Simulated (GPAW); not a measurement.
# Mean inner potential of RbBr from a slab

RbBr, cubic, space group Fm3̄m (No. 225), with a = 7.010 Å. An unrelaxed 14.0 Å thick slab with its faces normal to [001] was run with PBE in GPAW. The curves are averages over planes parallel to the faces: above, the electron density less that of free spherical atoms; below, what this does to the electrostatic potential. Grey lines mark the atomic planes; the vacuum lies on both sides.

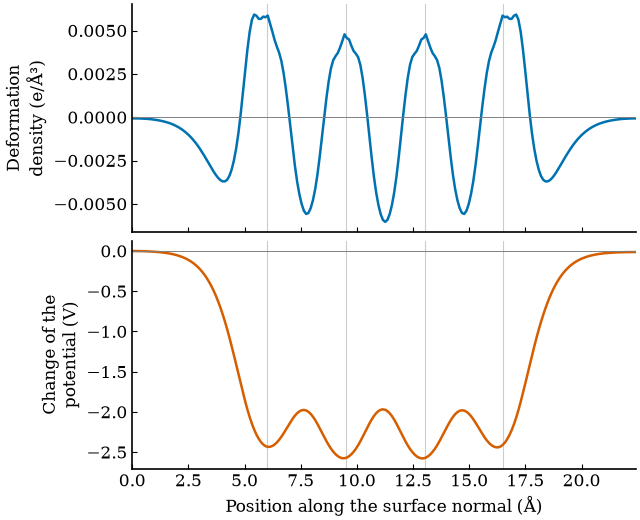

Averaged over the slab the potential changes by −2.25 V. Superposed free atoms alone have a mean inner potential of 10.16 V, so the slab comes to 7.91 V. Free atoms have wide outer clouds; in the solid these are drawn in, which lowers the mean potential. An electron wave that passes through is shifted in phase by this potential, which is how electron holography measures it.

Unless a measurement is named, the values are calculated.

Wall times of the underlying runs (GPAW, PBE, RbBr, cutoff 450 eV), all on 4 MPI ranks of Arm Neoverse N1, shared host:

| run | atoms | k-mesh | wall time |
| --- | --- | --- | --- |
| SCF and density | 2 | 5×5×5 | 8.9 s |
| slab of the crystal | – | 3×3×1 | 76 s |
